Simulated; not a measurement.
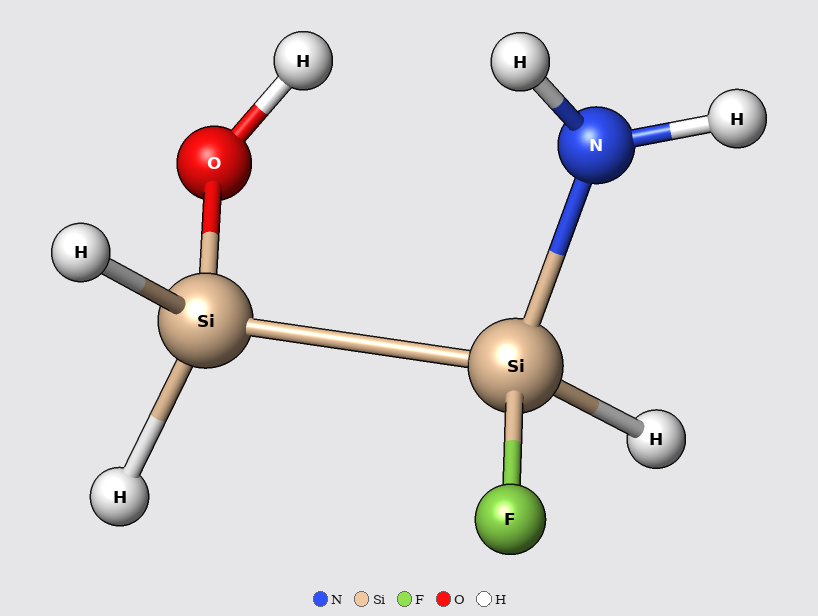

Harmonic vibrations computed with RKS PBE0-D4/def2-TZVP at a stationary point of the same level.

How many imaginary frequencies does it have?

A minimum: no imaginary frequency, and the lowest mode lies at 37 cm⁻¹.

How many vibrational modes are there, and where do they lie?

27 modes: 37, 89, 175, 211, 251, 297, 353, 430, 461, 504, 699, 727, 799, 819, 831, 878, 902, 924, 937, 957, 1587, 2175, 2220, 2239, 3595, 3688, 3911 cm⁻¹.

Run time: the PBE0-D4/def2-TZVP vibrational analysis behind this (11 atoms in its input) took 2.5 min of wall time on 4 threads (processor not recorded). The program was a development build.
